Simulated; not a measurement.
# BeH₂: infrared and Raman lines

BeH₂ in the tetragonal space group P4₂/mnm, with a = 3.809 Å and c = 2.302 Å. The modes were computed with PBEsol by linear response (a plane-wave cutoff of 420 eV and 6 × 6 × 8 k-points), at the computed lattice constants. Each line is drawn with a width of 8 cm⁻¹, chosen for the plot; the lines are those of transverse modes, and the longitudinal ones of polar modes lie higher.

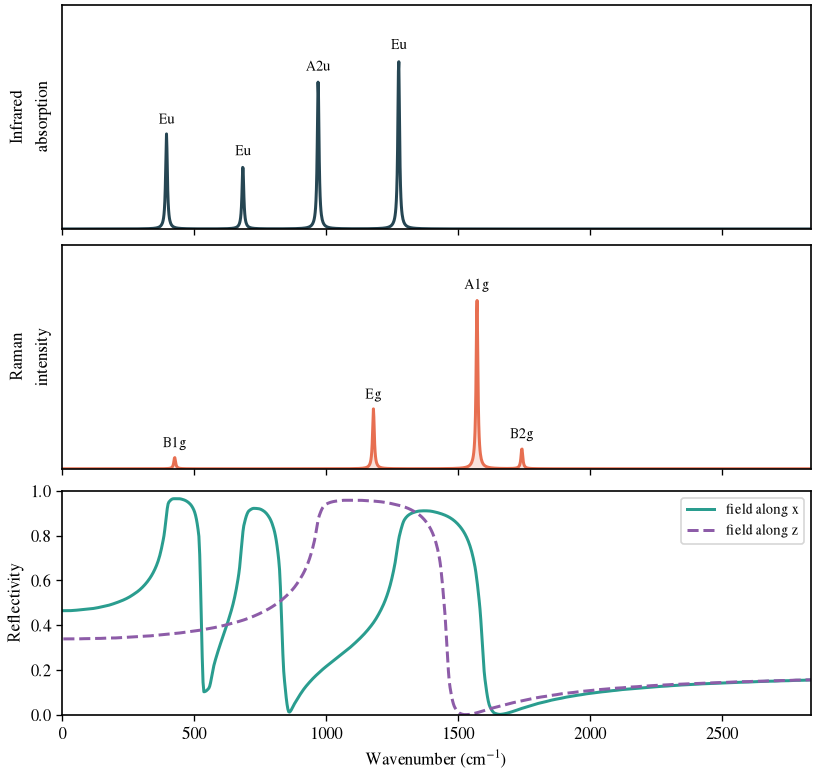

Of the 18 modes at the zone centre three are acoustic. The other 15 lie at 11 frequencies. The strongest infrared line is the Eu one at 1276.2 cm⁻¹. The strongest Raman line is the A1g one at 1573.0 cm⁻¹. The crystal has a centre of inversion, so no mode shows in both spectra. The modes at 245, 912 and 1249 cm⁻¹ have next to no strength in either spectrum. With the field along x more than 80 % of the light is reflected from about 385 to 520 cm⁻¹, from about 685 to 805 cm⁻¹ and from about 1280 to 1530 cm⁻¹: reststrahlen bands. The reflectivity treats each mode as an oscillator whose damping is assumed to be 2 % of its frequency.

| frequency (cm⁻¹) | modes | symmetry | infrared (strongest = 100) | Raman (strongest = 100) |
| --- | --- | --- | --- | --- |
| 244.9 | 1 | B1u | 0 | 0 |
| 396.0 | 2 | Eu | 56 | 0 |
| 427.1 | 1 | B1g | 0 | 6.7 |
| 685.6 | 2 | Eu | 37 | 0 |
| 911.9 | 1 | A2g | 0 | 0 |
| 970.9 | 1 | A2u | 87 | 0 |
| 1180.4 | 2 | Eg | 0 | 35 |
| 1248.9 | 1 | B1u | 0 | 0 |
| 1276.2 | 2 | Eu | 100 | 0 |
| 1573.0 | 1 | A1g | 0 | 100 |
| 1743.1 | 1 | B2g | 0 | 12 |

The structure was drawn up for calculations; no measured crystal of this kind stands behind it.

Measured cost: 20 s on 8 threads of Arm Neoverse V1, shared host (DFPT phonons and Raman tensors, PBEsol, BeH2, 6 atoms, k-mesh 6×6×8, cutoff 420 eV).
